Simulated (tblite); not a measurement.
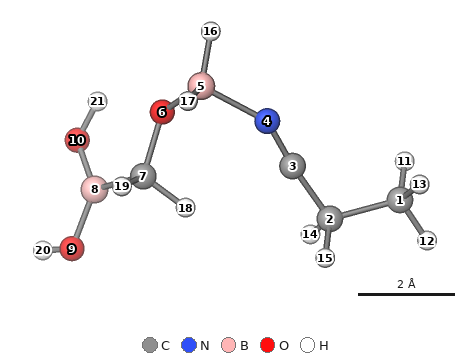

**Figure 1.** The structure as given in the input (ball-and-stick view, seen at a tilt; atoms are numbered from 1 in the order of the input).

# Frequency calculation of C4H11B2NO3

The run: frequency calculation of C4H11B2NO3, SMILES CCC#[N+][BH2-]OCB(O)O. Method and program: GFN2-xTB harmonic vibrations, gas phase (tblite 0.8.0).

It belongs to a series of runs on one base structure; here: H on C replaced by B(OH)2.

The input
```
{"job": {"kind": "ir", "xc": "GFN2-xTB", "basis": "xTB"}, "charge": 0, "multiplicity": 1}
C     -3.611644    -0.643800    -0.132925
C     -2.259313    -0.133448    -0.642169
C     -1.419284     0.276141     0.447626
N     -0.834903     0.588669     1.389173
B      0.584982     0.928478     2.000883
O      1.485916     0.174470     1.176135
C      1.674251     0.558181    -0.166316
B      2.842026    -0.360191    -0.784748
O      3.169187    -0.275961    -2.092064
O      3.476212    -1.232922     0.030607
H     -3.472418    -1.497032     0.525885
H     -4.226743    -0.949228    -0.974964
H     -4.132519     0.136324     0.416327
H     -1.741957    -0.923116    -1.194922
H     -2.400778     0.720597    -1.311551
H      0.583509     0.503393     3.103696
H      0.621973     2.119874     1.887886
H      0.726586     0.436282    -0.727401
H      1.915769     1.630398    -0.227512
H      3.886739    -0.861877    -2.340154
H      3.123488    -1.178289     0.925443
```

The first line tells a small driver script what to run in tblite; the rest is the geometry in Å.

Hardware: 1 CPU thread, shared host.

Launched with:
```bash
OMP_NUM_THREADS=1 python <driver script> task.json out
```

The program's output
```
mode    cm-1     km/mol
  1      10.6      1.15
  2      27.0      3.87
  3      42.5      3.52
  4      89.9      3.58
  5     101.5      0.19
  6     120.4      0.91
  7     139.8      5.74
  8     197.0      0.40
  9     248.7     15.62
 10     286.1      1.74
 11     355.4     10.87
 12     361.1      5.23
 13     393.8     15.79
 14     416.9      4.14
 15     448.3     31.77
 16     500.4     31.21
 17     529.8     12.86
 18     613.1    135.15
 19     692.2    191.63
 20     770.6      6.57
 21     801.5     18.50
 22     837.1     35.84
 23     851.2     57.63
 24     876.4     76.86
 25     907.5     18.23
 26     963.2    156.41
 27     967.1     41.67
 28    1005.2    200.00
 29    1020.2    120.35
 30    1057.2      1.53
 31    1067.6     63.42
 32    1073.7      8.94
 33    1091.4     33.60
 34    1176.5     68.94
 35    1196.6     23.04
 36    1205.1      0.06
 37    1246.4    425.56
 38    1280.0    209.05
 39    1293.2      5.29
 40    1332.8    254.76
 41    1405.9      5.72
 42    1417.4      6.81
 43    1478.3      6.84
 44    1486.4      6.71
 45    1491.9      6.37
 46    2334.5     66.43
 47    2378.3    202.54
 48    2536.3    194.49
 49    2751.2    103.90
 50    2855.7     67.84
 51    2951.0      4.22
 52    2963.0      4.90
 53    3053.0     19.13
 54    3054.2     20.31
 55    3056.3     13.92
 56    3517.2     74.26
 57    3597.4     14.34
```

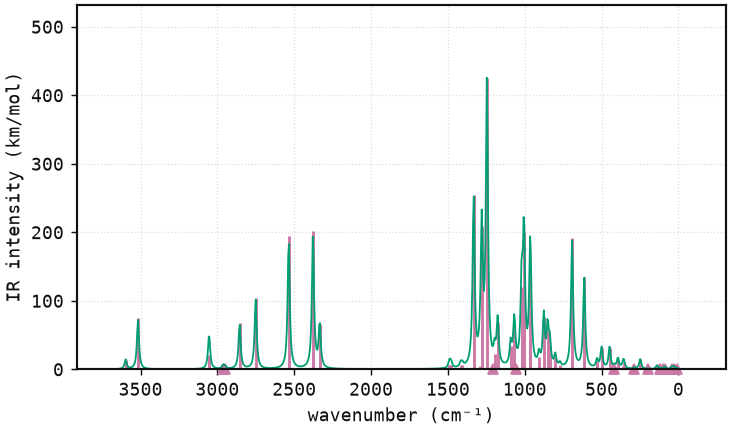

**Figure 2.** Harmonic infrared spectrum, unscaled: sticks (degenerate modes added up, dark ones marked on the axis) with a Lorentzian envelope of 16 cm⁻¹ full width, scaled to the tallest stick. 57 modes from 11 to 3597 cm⁻¹, none imaginary. The strongest line is at 1246 cm⁻¹ (426 km/mol).

Results in brief

- outcome: converged
- total energy: −866.4774 eV
- zero-point energy: 99.9590 kcal/mol
- wall time: 0.66 s
- peak memory: 0.18 GiB

Hardware used: one thread of Arm Neoverse V2. The machine was shared with other jobs.
